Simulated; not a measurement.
**Single-point calculation, with input and output: RbSmS2 (part 1 of 4)**

The run: single-point calculation of RbSmS2 (8 atoms in the cell). Method and program: DFT r2SCAN+U, scalar-relativistic, plane waves, PAW, Ueff = 2 eV on Sm atom 2 f; Ueff = 2 eV on Sm atom 6 f.

The structure was built on a prototype by a generator; it need not be a known phase. The run did not end well. It belongs to a series of runs on one base structure; here: random orbitals: random, fewer filling. Figures and captions count atoms from 1; the log counts them from 0 in places.

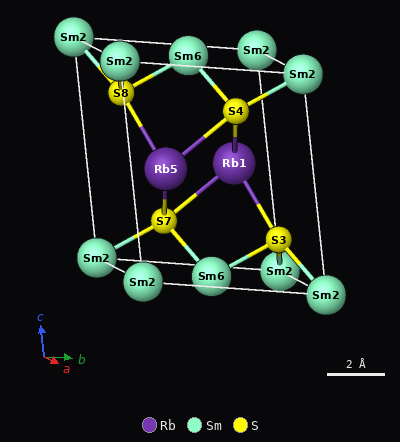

*The structure as given in the input (ball-and-stick view of the reduced cell, seen slightly off an axis; atoms are numbered from 1 in the order of the input). An atom can appear more than once, as a periodic image.*

Near neighbours in the periodic cell (some may lie outside the picture): Rb has 6 S at 3.30 Å; Sm has 6 S at 2.84 Å; S has 3 Rb at 3.30 Å and 3 Sm at 2.84 Å.

Input file
```yaml
crystal:
  lattice:
    - [2.08121714, 1.20159128, 7.55561241]
    - [-2.08121714, 1.20159128, 7.55561241]
    - [0.0, -4.8063651, 15.11122482]
  atoms:
    - { symbol: Rb, position: [0.5, 0.5, 0.25] }
    - { symbol: Sm, position: [0.0, 0.0, 0.0], spin: 4.0 }
    - { symbol: S, position: [0.2667, 0.2667, 0.13335] }
    - { symbol: S, position: [0.7333, 0.7333, 0.36665] }
    - { symbol: Rb, position: [0.5, 0.5, 0.75] }
    - { symbol: Sm, position: [0.0, 0.0, 0.5], spin: -4.0 }
    - { symbol: S, position: [0.2667, 0.2667, 0.63335] }
    - { symbol: S, position: [0.7333, 0.7333, 0.86665] }
basis:
  ecutwfc: 500
  ecutrho_ratio: 4
kpoints:
  mp_grid: { grid: [5, 5, 3] }
hamiltonian:
  xc: r2scan
  hubbard:
    sites:
      - { site: 1, l: f, u_eff: 2.0, starting_ns: [{ spin: up, occupation_matrix: s1up }, { spin: down, occupation_matrix: s1down }] }
      - { site: 5, l: f, u_eff: 2.0, starting_ns: [{ spin: up, occupation_matrix: s5up }, { spin: down, occupation_matrix: s5down }] }
    occupation_matrices:
      s1up:
        matrix:
          - [0.5343, -0.25663, 0.11253, -0.17541, 0.18147, 0.11083, -0.26377]
          - [-0.25663, 0.71975, 0.10333, 0.09269, -0.04396, 0.02067, -0.29601]
          - [0.11253, 0.10333, 0.36244, 0.24749, 0.31205, 0.15986, -0.02305]
          - [-0.17541, 0.09269, 0.24749, 0.37727, 0.22384, 0.04903, 0.24216]
          - [0.18147, -0.04396, 0.31205, 0.22384, 0.50271, -0.20611, -0.02722]
          - [0.11083, 0.02067, 0.15986, 0.04903, -0.20611, 0.86946, 0.04752]
          - [-0.26377, -0.29601, -0.02305, 0.24216, -0.02722, 0.04752, 0.57408]
      s1down:
        matrix:
          - [0.02, 0.0, 0.0, 0.0, 0.0, 0.0, 0.0]
          - [0.0, 0.02, 0.0, 0.0, 0.0, 0.0, 0.0]
          - [0.0, 0.0, 0.02, 0.0, 0.0, 0.0, 0.0]
          - [0.0, 0.0, 0.0, 0.02, 0.0, 0.0, 0.0]
          - [0.0, 0.0, 0.0, 0.0, 0.02, 0.0, 0.0]
          - [0.0, 0.0, 0.0, 0.0, 0.0, 0.02, 0.0]
          - [0.0, 0.0, 0.0, 0.0, 0.0, 0.0, 0.02]
      s5up:
        matrix:
          - [0.02, 0.0, 0.0, 0.0, 0.0, 0.0, 0.0]
          - [0.0, 0.02, 0.0, 0.0, 0.0, 0.0, 0.0]
          - [0.0, 0.0, 0.02, 0.0, 0.0, 0.0, 0.0]
          - [0.0, 0.0, 0.0, 0.02, 0.0, 0.0, 0.0]
          - [0.0, 0.0, 0.0, 0.0, 0.02, 0.0, 0.0]
          - [0.0, 0.0, 0.0, 0.0, 0.0, 0.02, 0.0]
          - [0.0, 0.0, 0.0, 0.0, 0.0, 0.0, 0.02]
      s5down:
        matrix:
          - [0.7111, 0.2656, -0.05196, 0.14848, 0.22543, 0.18048, 0.01563]
          - [0.2656, 0.28463, 0.10307, -0.03243, -0.08598, 0.17661, -0.24611]
          - [-0.05196, 0.10307, 0.56228, 0.28205, -0.33632, 0.11397, 0.04611]
          - [0.14848, -0.03243, 0.28205, 0.66826, 0.07665, -0.29126, 0.04745]
          - [0.22543, -0.08598, -0.33632, 0.07665, 0.38387, -0.17155, 0.08154]
          - [0.18048, 0.17661, 0.11397, -0.29126, -0.17155, 0.4896, 0.18597]
          - [0.01563, -0.24611, 0.04611, 0.04745, 0.08154, 0.18597, 0.84025]
    ns_hold: until_converged
scf:
  occupations: { method: gaussian, width: 0.05 }
  lower_state_search: "off"
  max_iter: 150
output:
  forces: true
  stress: true
  eigenvalues: true
  populations: true
  hubbard: { sites: [{ site: 1, l: f }, { site: 5, l: f }] }
magnetization:
  spin_polarized: true
```

Machine: 8 threads of Arm Neoverse V2, 24 GiB of memory available, shared host.

Launched with:
```bash
dft run input.yaml --threads 8 --pin off --max-ram 12288MiB --backend cpu --events-out ev --progress --plain --runs-dir out
```

The program's output
```
Warning: crystal.symmetry: narrowed to the stabiliser of the occupation matrices — unitary ops 4 → 2, anti-unitary 4 → 0; lowered by the specified shells (site 1, l: f), (site 5, l: f); largest admitted image defect 4.4e-16, smallest excluded 5.4e-1 — at a splitting's scale: the group the occupation matrices' own texture admits
basis.fft_grid_basis auto: the FFT boxes are laid along the combinations [[1, -1, 0], [0, 1, 0], [-1, -1, 1]] of the cell's own vectors, 4.162, 7.929 and 7.210 Å long. The dense box has 32×60×54 points. Along the cell's own vectors, as sized, it would have 60×60×120, 4.17 times as many. Of the 4 symmetry operations that the crystal satisfies within crystal.symmetry.tolerance (time reversal apart; of a slab, those that keep its plane) the dense box along the cell's own vectors carries 4, and the one as laid loses 2 of those. basis.fft_grid_basis: typed keeps the cell's own vectors: state it where this run's energies or levels are differenced outside the engine with another run's, or held beside a run that keeps those vectors.
Rb: projections on atomic orbitals take those of the free atom [Ar 3d10] 4s2 4p6 5s1, of charge +0.00 (hamiltonian.pseudopotentials.projection_atoms); the dataset's partial waves leave at most 2.5e-6 of an orbital's norm unspanned inside its sphere
Sm: projections on atomic orbitals take those of the free atom [Kr 4d10] 4f6 5s2 5p6 5d0 6s2, of charge +0.00 (hamiltonian.pseudopotentials.projection_atoms); the dataset's partial waves leave at most 1.0e-3 of an orbital's norm unspanned inside its sphere
S: projections on atomic orbitals take those of the free atom [Ne] 3s2 3p4, of charge +0.00 (hamiltonian.pseudopotentials.projection_atoms); the dataset's partial waves leave at most 1.6e-7 of an orbital's norm unspanned inside its sphere
band count auto-derived: 51, from the close of a first SCF at 50 (N_el = 74.0; filled up to band 37; 50 by the electrons, moments and atoms)
Engine: dft, aarch64-unknown-linux-gnu
Pseudopotentials: kind: paw
Pseudopotential: Rb, paw, valence charge 9, recommended cutoff 500 eV (meta_gga), Rb.paw
Pseudopotential: Sm, paw, valence charge 16, recommended cutoff 500 eV (meta_gga), Sm.paw
Pseudopotential: S, paw, valence charge 6, recommended cutoff 500 eV (meta_gga), S.paw
Functional definition: r2SCAN
  parameter k0 = 0.174
  parameter k1 = 0.065
  parameter a1 = 4.9479
  exchange = r2scan_x(k0 = k0, k1 = k1, a1 = a1)
  correlation = r2scan_c
Crystal: 8 atoms, lattice volume = 226.738 Å³
Basis set: ecut = 500 eV, 5715 PW (Γ), FFT grids on a1−a2, a2, −a1−a2+a3, exchange–correlation on 128×240×216 points (64 copies of the dense FFT grid, shifted against one another)
Bands: 50, of which v1, the nominal top of the filled ones, is band 37 counted from 1 (36 counted from 0)
Symmetry: 2 space group operations
k-points: 38 of 75
Non-local potential: Rb, projectors of the file, l = 0: 3, l = 1: 2, l = 2: 2
Non-local potential: Sm, projectors of the file, l = 0: 3, l = 1: 2, l = 2: 2, l = 3: 3
Non-local potential: S, projectors of the file, l = 0: 2, l = 1: 2, l = 2: 2
PAW form: soft (Blöchl's): semilocal exchange-correlation on the pseudo side does not see the compensation charge
PAW frozen core: Rb, regenerated for the run's functional (the file was generated under x = pbe(κ = 0.804, μ = 0.2195149727645171), c = pbe(β = 0.06672455060314922))
PAW frozen core: Sm, regenerated for the run's functional (the file was generated under x = pbe(κ = 0.804, μ = 0.2195149727645171), c = pbe(β = 0.06672455060314922))
PAW frozen core: S, regenerated for the run's functional (the file was generated under x = pbe(κ = 0.804, μ = 0.2195149727645171), c = pbe(β = 0.06672455060314922))
PAW one-centre angular grid: Rb, 302 points (default); XC on 160 Gauss nodes
PAW one-centre angular grid: Sm, 2702 points (default); XC on 160 Gauss nodes
PAW one-centre angular grid: S, 302 points (default); XC on 160 Gauss nodes
Initial density: superposition of atomic densities (chi_scale 0.1, normalization cell, long waves kept (reshape's long-wave potential 0.07 eV rms))
Starting moments: Σ|m| = 8 μB on 2 of 8 sites
Initial wavefunctions: pseudopotential atomic-orbital guess
Functional: x = r2scan, c = r2scan; τ floored in thin density (d = 2e-4 eV/Å³)
```

Time and hardware: the run behind this (8 atoms in its input) was stopped at its time limit after 2.4 min of wall time on 8 threads of Arm Neoverse V2. The machine was shared, and the program was a development build.
